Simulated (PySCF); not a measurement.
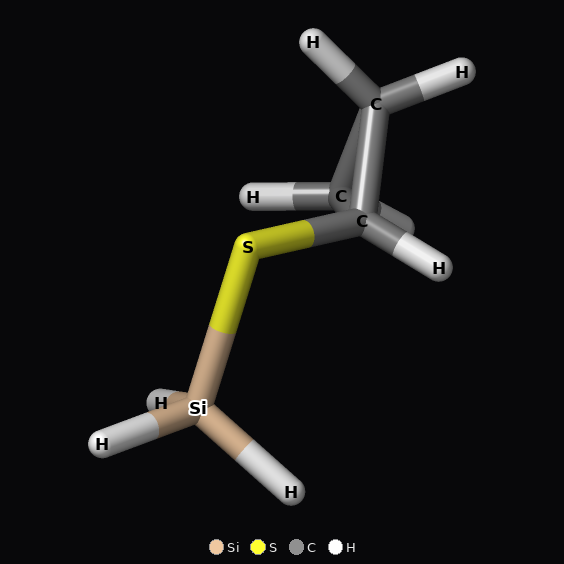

The computed structure is the end point of a PBE0-D3(BJ)/def2-SVP optimisation. No frequency run is at hand to confirm it as a minimum. Program: PySCF 2.14.0.

At this fixed geometry, give HOMO energy (eV), dipole (D) at these levels: PBE0/6-311+G(2d,p); PBE0/6-31G*; PBE0/IGLO-III; PBE0/aug-cc-pVDZ; PBE0/cc-pVDZ; PBE0/cc-pVTZ; PBE0/def2-SVP; PBE0/def2-TZVP; PBE0/pcSseg-0; PBE0/pcSseg-2.

```tsv
level	HOMO energy (eV)	dipole (D)
PBE0/6-311+G(2d,p)	−6.93	1.60
PBE0/6-31G*	−6.80	1.74
PBE0/IGLO-III	−6.89	1.48
PBE0/aug-cc-pVDZ	−6.92	1.62
PBE0/cc-pVDZ	−6.83	1.55
PBE0/cc-pVTZ	−6.93	1.58
PBE0/def2-SVP	−6.87	1.55
PBE0/def2-TZVP	−6.93	1.58
PBE0/pcSseg-0	−7.05	1.99
PBE0/pcSseg-2	−6.95	1.61
```

Cost: 10 timed runs behind this (inputs of 13 atoms) took 5.5 to 49 s of wall time each (median 22 s), on one thread of Arm Neoverse V1. The hosts were shared, so the times are rough.
